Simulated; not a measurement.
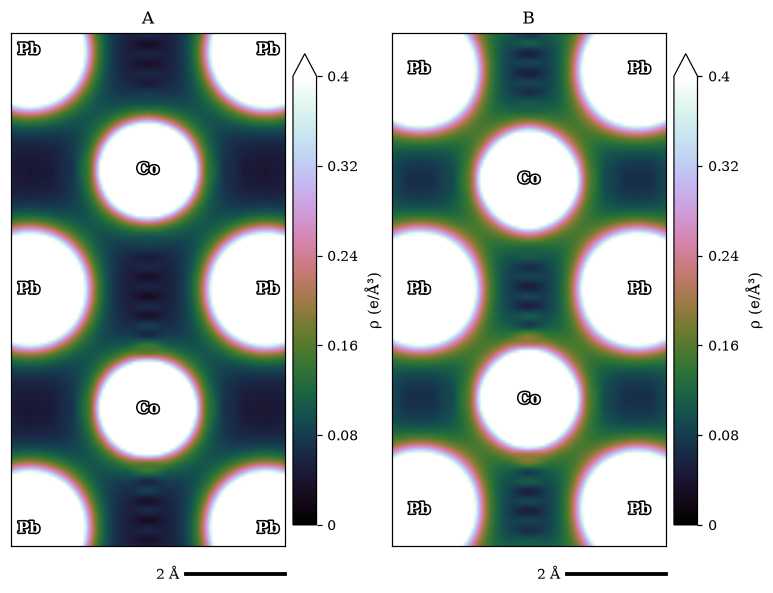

CoPb₃. The valence pseudo-density of two cells that differ in size, on the (100) plane of each (indices in the axes of the calculation cell), at one length scale and on one colour scale; one has 22.5 and the other 28.8 Å³ an atom.

Theory: DFT PBEsol, scalar-relativistic, plane waves, PAW.

The density is the valence pseudo-density of a PAW calculation; it isn't the true density close to the nuclei.

The larger cell:

```xyz
8
Lattice="4.8682 0.0000 0.0000 0.0000 4.8682 0.0000 0.0000 0.0000 9.7365" Properties=species:S:1:pos:R:3 pbc="T T T"
Pb    0.0000    2.4341    2.4341
Pb    2.4341    0.0000    2.4341
Pb    2.4341    2.4341    0.0000
Co    0.0000    0.0000    0.0000
Pb    0.0000    2.4341    7.3023
Pb    2.4341    0.0000    7.3023
Pb    2.4341    2.4341    4.8682
Co    0.0000    0.0000    4.8682
```

The smaller cell: a = 4.481 Å, b = 4.481 Å, c = 8.961 Å, α = 90.00°, β = 90.00°, γ = 90.00°.

Which is the denser cell? Describe the effect of the change.

Panel B is the smaller cell, by 22 % in volume. From the larger cell to the smaller, the shortest Co–Pb contact goes from 3.44 to 3.17 Å, and the density at its midpoint from 0.11 to 0.16 e/Å³; the pressure goes from −6 to 6 GPa; the largest moment (Co) goes from 1.9 to 1.5 μB.

Run times: of two timed runs behind this (PBEsol single point; inputs of 8 atoms), the shorter needed 69 s of wall time and the longer 1.7 min, on one thread of Intel Xeon 6975P-C (Granite Rapids). Launch command: `dft run input.yaml --threads 1 --pin off --max-ram 2560MiB --backend cpu --events-out ev --progress --plain --runs-dir out`. The hosts were shared with other jobs. The program was a development build.
